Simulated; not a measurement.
## Run report: BN, geometry relaxation

The run: geometry relaxation of BN (boron nitride), multiplicity 3. Method and program: MP2/6-31G*, UHF.

The geometry comes from this level: PBE0-D4/def2-TZVP. Figures and captions count atoms from 1; the log counts them from 0 in places.

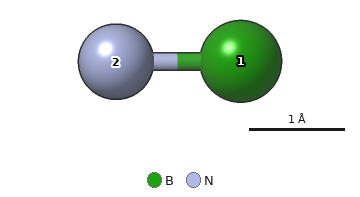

*The input geometry (ball-and-stick view, seen on its broad side; atoms are numbered from 1 in the order of the input).*

Bond lengths as drawn: B–N 1.32 Å.

### The input
```yaml
crystal:
  periodic: [false, false, false]
  atoms:
    - {symbol: B, position_ang: [-0.000000, -0.000000, -0.023520]}
    - {symbol: "N", position_ang: [0.000000, 0.000000, 1.291950]}
basis:
  gaussian:
    orbitals: "6-31G*"
total_charge: 0
magnetization:
  spin_polarized: true
  initial_magnetization: 2
correlation:
  method: mp2
relax:
  f_tol: 0.002
output: {orbitals: {seedname: orbitals}}
```

Run as:
```bash
dft run input.yaml --threads 1 --pin off --max-ram 3480MiB --events-out events.jsonl --progress --plain --runs-dir runs
```

### Output
```
The last accepted step is kept in runs//last_step.txt (removed where the run ends without a failure and the disk answers)
Functional definition: HF
  name "HF"
  exchange = exact_x
  correlation = 0
these checks for a lower state are left out or cut short: cluster_reference
319 factors; integrals over basis functions are off by at most 1.5e-4 eV
mean field evaluation 1: about -2147.5330 eV, gradient 1.5e1 eV
mean field evaluation 2: about -2147.5340 eV, gradient 1.5e1 eV
mean field evaluation 4: about -2149.0328 eV, gradient 2.8e0 eV
mean field evaluation 8: about -2149.3765 eV, gradient 5.3e-1 eV
mean field evaluation 16: about -2149.4141 eV, gradient 7.0e-6 eV
mean field evaluation 32: about -2143.3477 eV, gradient 5.7e-1 eV
mean field evaluation 64: about -2143.8216 eV, gradient 3.1e0 eV
mean field evaluation 96: about -2148.3896 eV, gradient 1.4e-2 eV
mean field -2149.41409253 eV, -78.9895109752 hartree, gradient 7.0e-6 eV, S^2 2.052497; 13 other end points of the search recorded, 0 dependent functions left out
2 core orbitals not correlated: weight in the atoms' cores, before any rotation towards them, 1.000 or more for the frozen orbitals, at most 0.000 for the correlated occupied ones
reference -2149.41409253 eV, -78.9895109752 hartree; 5, 3 occupied and 23, 25 virtual orbitals, 319 factors
second order -4.87655105 eV of doubles, -0.00000000 eV of singles
the calculation of the forces begins
relax step   1: F+E_penalty+E_count = -2154.29064358 eV  Δ(F+E_penalty+E_count) = +0.000e0 eV  max|allowed force component| = 1.014e-1 eV/Å  Δτ_max = 0.0000 Å  (467 SCF iters, accepted)
these checks for a lower state are left out or cut short: starts, cluster_reference, orbital_swaps, neighbouring_geometries, increment
319 factors; integrals over basis functions are off by at most 1.5e-4 eV
mean field evaluation 128: about -2149.4121 eV, gradient 5.1e-2 eV
mean field -2149.41208316 eV, -78.9894371323 hartree, gradient 2.9e-6 eV, S^2 2.053126; 0 other end points of the search recorded, 0 dependent functions left out
2 core orbitals not correlated: weight in the atoms' cores, before any rotation towards them, 1.000 or more for the frozen orbitals, at most 0.000 for the correlated occupied ones
reference -2149.41208316 eV, -78.9894371323 hartree; 5, 3 occupied and 23, 25 virtual orbitals, 319 factors
second order -4.87862970 eV of doubles, -0.00000000 eV of singles
the calculation of the forces begins
relax step   2: F+E_penalty+E_count = -2154.29071286 eV  Δ(F+E_penalty+E_count) = -6.928e-5 eV  max|allowed force component| = 5.057e-3 eV/Å  Δτ_max = 0.0007 Å  (34 SCF iters, accepted)
these checks for a lower state are left out or cut short: starts, cluster_reference, orbital_swaps, neighbouring_geometries, increment
319 factors; integrals over basis functions are off by at most 1.5e-4 eV
mean field -2149.41197470 eV, -78.9894331463 hartree, gradient 1.6e-6 eV, S^2 2.053159; 0 other end points of the search recorded, 0 dependent functions left out
2 core orbitals not correlated: weight in the atoms' cores, before any rotation towards them, 1.000 or more for the frozen orbitals, at most 0.000 for the correlated occupied ones
reference -2149.41197470 eV, -78.9894331463 hartree; 5, 3 occupied and 23, 25 virtual orbitals, 319 factors
second order -4.87873809 eV of doubles, -0.00000000 eV of singles
the calculation of the forces begins
relax step   3: F+E_penalty+E_count = -2154.29071278 eV  Δ(F+E_penalty+E_count) = +8.143e-8 eV  max|allowed force component| = 6.685e-6 eV/Å  Δτ_max = 0.0000 Å  (30 SCF iters, accepted)
these checks for a lower state are left out or cut short: cluster_reference
319 factors; integrals over basis functions are off by at most 1.5e-4 eV
mean field evaluation 160: about -2149.4120 eV, gradient 7.5e-6 eV
mean field evaluation 192: about -2149.4091 eV, gradient 3.3e-1 eV
mean field evaluation 224: about -2149.1649 eV, gradient 2.1e0 eV
mean field evaluation 256: about -2148.3994 eV, gradient 2.8e-6 eV
```

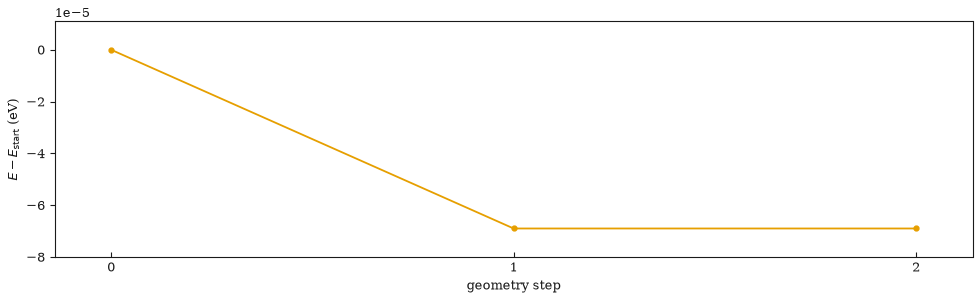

*Progress of the relaxation, step by step (the first geometry is step 0 here and step 1 in the log).*

Over 2 geometry steps the energy falls by next to nothing (0.0 eV). Largest force component: 0.1 eV/Å at the start, under 0.0001 eV/Å at the end. The atoms keep their places after the best rigid fit (all moves are under 0.005 Å).

```
mean field -2149.41197470 eV, -78.9894331463 hartree, gradient 1.6e-6 eV, S^2 2.053159; 13 other end points of the search recorded, 0 dependent functions left out
2 core orbitals not correlated: weight in the atoms' cores, before any rotation towards them, 1.000 or more for the frozen orbitals, at most 0.000 for the correlated occupied ones
reference -2149.41197470 eV, -78.9894331463 hartree; 5, 3 occupied and 23, 25 virtual orbitals, 319 factors
second order -4.87873809 eV of doubles, -0.00000000 eV of singles
the calculation of the forces begins
Total energy: -2154.29071278 eV, -79.1687234641 hartree
Atom 0 at    -0.000000    -0.000000    -0.024206 Å, force    -0.000000     0.000000     0.000007 eV/Å
Atom 1 at     0.000000     0.000000     1.292636 Å, force     0.000000    -0.000000    -0.000007 eV/Å
Dipole moment:    -0.000000     0.000000    -0.498520 e Å
Checks for a lower state left out: cluster_reference
```

### Trajectory as extended XYZ (Å, eV, eV/Å), 3 frames, from step=1 to step=3
```
2
Properties=species:S:1:pos:R:3:forces:R:3 step=1 energy=-2154.29064
B     0.0000    0.0000   -0.0235    0.0000   0.0000  -0.1014
N     0.0000    0.0000    1.2919    0.0000   0.0000   0.1014
2
Properties=species:S:1:pos:R:3:forces:R:3 step=2 energy=-2154.29071
B     0.0000    0.0000   -0.0242    0.0000   0.0000  -0.0051
N     0.0000    0.0000    1.2926    0.0000   0.0000   0.0051
2
Properties=species:S:1:pos:R:3:forces:R:3 step=3 energy=-2154.29071
B     0.0000    0.0000   -0.0242    0.0000   0.0000   0.0000
N     0.0000    0.0000    1.2926    0.0000   0.0000   0.0000
```

### Key numbers

| quantity | value |
| --- | --- |
| outcome | converged |
| total energy | −79.168723 hartree |
| SCF energy | −78.989433 hartree |
| MP2 energy | −79.168723 hartree |
| correlation energy | −0.179290 hartree |
| basis functions | 30 |
| largest force | 0.000 eV/Å |
| ⟨S²⟩ | 2.053 |
| SCF solution under orbital rotations | stable |
| HOMO of the SCF reference (either spin) | −11.53 eV |
| LUMO of the SCF reference (either spin) | 0.71 eV |
| hardware | 1 thread of Arm Neoverse V1, 24 GiB of memory available, shared host |
| wall time | 1.5 s |
| peak memory | 0.083 GiB |
